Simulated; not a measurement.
**doublet C3HN−: levels of theory compared**

Wanted: a comparison of 6 runs (UB3LYP/6-31G*, UBHLYP/def2-SVPD, UCAM-B3LYP/def2-SVPD, UHSE06/def2-SVPD, UPBE0/def2-SVPD, USVWN5/def2-SVPD) of doublet C3HN−. 

The results are computed with an electronic-structure code.

55 further runs of the same task are left out: 7 that didn't finish, 48 set aside as unsound or not needed.

**1. The molecule**

C3HN− has 5 atoms, charge -1, and is taken as a doublet. As SMILES of the parent species, `C#CC#N`. Geometry: relaxed at PBE0-D4/def2-TZVP. That shape belongs to the parent species and isn't relaxed for this state.

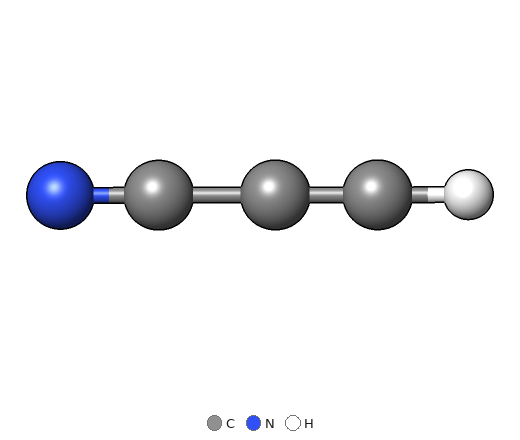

Viewed from a chosen angle; carbon grey, nitrogen blue, hydrogen white.

**2. A single-point energy at UB3LYP/6-31G(d) (Cartesian functions) (run 1)**

Contents of in.yaml:

```yaml
crystal:
  periodic: [false, false, false]
  atoms:
    - {symbol: C, position_ang: [-0.137800, 1.253000, 0.148800]}
    - {symbol: C, position_ang: [-0.000300, 0.068900, 0.002100]}
    - {symbol: C, position_ang: [0.157500, -1.280600, -0.165000]}
    - {symbol: "N", position_ang: [0.291100, -2.418400, -0.305600]}
    - {symbol: H, position_ang: [-0.260600, 2.303500, 0.278300]}
basis:
  gaussian: {orbitals: "6-31G*"}
total_charge: -1
magnetization: {spin_polarized: true, initial_magnetization: 1}
hamiltonian: {xc: {name: B3LYP}}
accuracy: high
output: {orbitals: {seedname: orbitals}}
```

Launch:

```bash
$ dft run in.yaml --threads 1 --pin off --max-ram 3480MiB --events-out events.jsonl --progress --plain --runs-dir runs
```

Standard output:

```text
Warning: RAYON_NUM_THREADS=1 ignored (pool sized by the plan → 1); use --threads N
Functional definition: B3LYP
  name "B3LYP"
  parameter a0 = 0.2
  parameter ax = 0.72
  parameter ac = 0.81
  exchange = (1 - a0 - ax)*slater_x + ax*b88_x + a0*exact_x
  correlation = (1 - ac)*vwn_rpa_c + ac*lyp_c
1194 factors; integrals over basis functions are off by at most 3.1e-9 eV
mean field evaluation 1: about -4610.0110 eV, gradient 2.6e1 eV
mean field evaluation 2: about -4605.3433 eV, gradient 4.3e1 eV
mean field evaluation 4: about -4612.9332 eV, gradient 2.4e0 eV
mean field evaluation 8: about -4613.0296 eV, gradient 4.7e-1 eV
mean field evaluation 16: about -4613.0308 eV, gradient 3.6e-4 eV
mean field evaluation 32: about -4613.0308 eV, gradient 1.5e-5 eV
mean field evaluation 64: about -4613.0268 eV, gradient 6.9e-1 eV
mean field -4613.03083483 eV, -169.5257563556 hartree, gradient 9.3e-9 eV, S^2 0.755770; 3 other end points of the search recorded, 0 dependent functions left out
reference -4613.03086319 eV, -169.5257573976 hartree; 14, 13 occupied and 48, 49 virtual orbitals, 1194 factors
Total energy: -4613.03086319 eV, -169.5257573976 hartree
```

It took 67 s on 1 thread of Arm Neoverse V2, shared host; peak memory 0.23 GiB.

**3. The energy at UBHLYP/def2-SVPD (run 2)**

Contents of run.yaml:

```yaml
crystal:
  periodic: [false, false, false]
  atoms:
    - symbol: C
      position_ang: [-0.137800, 1.253000, 0.148800]
    - symbol: C
      position_ang: [-0.000300, 0.068900, 0.002100]
    - symbol: C
      position_ang: [0.157500, -1.280600, -0.165000]
    - symbol: "N"
      position_ang: [0.291100, -2.418400, -0.305600]
    - symbol: H
      position_ang: [-0.260600, 2.303500, 0.278300]
basis:
  gaussian:
    orbitals: def2-SVPD
magnetization:
  spin_polarized: true
  initial_magnetization: 1
hamiltonian:
  xc: {name: BHLYP}
output:
  orbitals: {seedname: orbitals}
accuracy: high
total_charge: -1
```

Launch:

```bash
$ dft run run.yaml --threads 1 --pin off --max-ram 3480MiB --events-out events.jsonl --progress --plain --runs-dir runs
```

Standard output:

```text
Warning: RAYON_NUM_THREADS=1 ignored (pool sized by the plan → 1); use --threads N
Functional definition: BHLYP
  name "BHLYP"
  parameter a = 0.5
  exchange = (1 - a)*b88_x + a*exact_x
  correlation = lyp_c
1627 factors; integrals over basis functions are off by at most 3.4e-9 eV
mean field evaluation 1: about -4605.3522 eV, gradient 2.0e1 eV
mean field evaluation 2: about -4604.5680 eV, gradient 2.6e1 eV
mean field evaluation 4: about -4607.3128 eV, gradient 1.7e0 eV
mean field evaluation 8: about -4607.4016 eV, gradient 9.6e-2 eV
mean field evaluation 16: about -4607.4019 eV, gradient 7.3e-4 eV
mean field evaluation 32: about -4607.4019 eV, gradient 2.5e-6 eV
mean field evaluation 64: about -4607.4019 eV, gradient 3.7e-6 eV
mean field -4607.40189556 eV, -169.3188966527 hartree, gradient 4.5e-9 eV, S^2 0.764931; 4 other end points of the search recorded, 0 dependent functions left out
reference -4607.40192049 eV, -169.3188975687 hartree; 14, 13 occupied and 74, 75 virtual orbitals, 1627 factors
Total energy: -4607.40192049 eV, -169.3188975687 hartree
```

It took 1.7 min on 1 thread of Arm Neoverse V2, shared host; peak memory 0.33 GiB.

**4. A single-point energy at UCAM-B3LYP/def2-SVPD (run 3)**

Contents of run.yaml:

```yaml
crystal:
  periodic: [false, false, false]
  atoms:
    - {symbol: C, position_ang: [-0.137800, 1.253000, 0.148800]}
    - {symbol: C, position_ang: [-0.000300, 0.068900, 0.002100]}
    - {symbol: C, position_ang: [0.157500, -1.280600, -0.165000]}
    - {symbol: N, position_ang: [0.291100, -2.418400, -0.305600]}
    - {symbol: H, position_ang: [-0.260600, 2.303500, 0.278300]}
basis:
  gaussian: {orbitals: def2-SVPD}
total_charge: -1
magnetization: {spin_polarized: true, initial_magnetization: 1}
hamiltonian: {xc: {name: CAM-B3LYP}}
accuracy: high
output: {orbitals: {seedname: orbitals}}
```

Launch:

```bash
$ dft run run.yaml --threads 1 --pin off --max-ram 3480MiB --events-out events.jsonl --progress --plain --runs-dir runs
```

Standard output (excerpt; [...] marks lines left out):

```text
Warning: RAYON_NUM_THREADS=1 ignored (pool sized by the plan → 1); use --threads N
Functional definition: CAM-B3LYP
  name "CAM-B3LYP"
[...]
1627 factors; integrals over basis functions are off by at most 3.4e-9 eV
384 factors; integrals over basis functions are off by at most 2.1e-9 eV
[...]
mean field -4607.94467478 eV, -169.3388434211 hartree, gradient 1.6e-8 eV, S^2 0.760441; 4 other end points of the search recorded, 0 dependent functions left out
reference -4607.94469250 eV, -169.3388440724 hartree; 14, 13 occupied and 74, 75 virtual orbitals, 1627 factors
Total energy: -4607.94469250 eV, -169.3388440724 hartree
```

It took 2.4 min on 1 thread of Arm Neoverse V2, shared host; peak memory 0.36 GiB.

Runs 4 to 5 aren't shown in full; the table further down has their settings and results.

**5. A single-point energy at USVWN5/def2-SVPD (run 6)**

Contents of job.yaml:

```yaml
crystal:
  periodic: [false, false, false]
  atoms:
    - {symbol: C, position_ang: [-0.137800, 1.253000, 0.148800]}
    - {symbol: C, position_ang: [-0.000300, 0.068900, 0.002100]}
    - {symbol: C, position_ang: [0.157500, -1.280600, -0.165000]}
    - {symbol: "N", position_ang: [0.291100, -2.418400, -0.305600]}
    - {symbol: H, position_ang: [-0.260600, 2.303500, 0.278300]}
basis:
  gaussian: {orbitals: def2-SVPD}
total_charge: -1
magnetization: {spin_polarized: true, initial_magnetization: 1}
hamiltonian: {xc: {name: SVWN5}}
accuracy: high
output: {orbitals: {seedname: orbitals}}
```

Launch:

```bash
$ dft run job.yaml --threads 1 --pin off --max-ram 3480MiB --events-out events.jsonl --progress --plain --runs-dir runs
```

Standard output:

```text
Warning: RAYON_NUM_THREADS=1 ignored (pool sized by the plan → 1); use --threads N
Functional definition: SVWN5
  name "SVWN5"
  exchange = slater_x
  correlation = vwn5_c
1627 factors; integrals over basis functions are off by at most 3.4e-9 eV
mean field evaluation 1: about -4565.6772 eV, gradient 2.9e1 eV
mean field evaluation 2: about -4553.6754 eV, gradient 5.3e1 eV
mean field evaluation 4: about -4569.6810 eV, gradient 6.1e0 eV
mean field evaluation 8: about -4569.8640 eV, gradient 1.6e0 eV
mean field evaluation 16: about -4569.8752 eV, gradient 1.3e-4 eV
mean field evaluation 32: about -4569.8752 eV, gradient 1.3e-3 eV
mean field evaluation 64: about -4569.8752 eV, gradient 1.6e-3 eV
mean field evaluation 96: about -4569.7565 eV, gradient 8.9e-1 eV
mean field -4569.87518406 eV, -167.9398154416 hartree, gradient 3.3e-8 eV, S^2 0.751015; 7 other end points of the search recorded, 0 dependent functions left out
reference -4569.87518740 eV, -167.9398155644 hartree; 14, 13 occupied and 74, 75 virtual orbitals, 1627 factors
Total energy: -4569.87518740 eV, -167.9398155644 hartree
```

Wall time 48 s (1 thread of Arm Neoverse V2, shared host); peak memory 0.22 GiB.

**6. The series**

```csv
run,level,Cartesian functions,energy (Eh),HOMO energy (eV),LUMO energy (eV),⟨S²⟩,wall time
1,UB3LYP/6-31G* (Cartesian functions),yes,-169.525757,3.91,5.68,0.756,67 s
2,UBHLYP/def2-SVPD,no,-169.318898,1.91,5.34,0.765,1.7 min
3,UCAM-B3LYP/def2-SVPD,no,-169.338844,1.61,5.51,0.760,2.4 min
4,UHSE06/def2-SVPD,no,-169.213060,3.15,4.45,0.757,79 s
5,UPBE0/def2-SVPD,no,-169.221765,2.76,4.84,0.757,1.9 min
6,USVWN5/def2-SVPD,no,-167.939816,3.59,–,0.751,48 s
```

**7. What came out**

| quantity | value |
| --- | --- |
| run 6: total energy | -167.93982 Eh |
| run 6: HOMO energy (highest over α and β) | 3.59 eV |
| run 6: ⟨S²⟩ | 0.751 |

In words: Totals of different functionals can't be ranked against each other. In runs 1, 2, 3, 4, 5, 6 the HOMO lies above zero, so the outermost electron may be held by the basis alone. All runs together took 9.3 min, the longest 2.4 min.
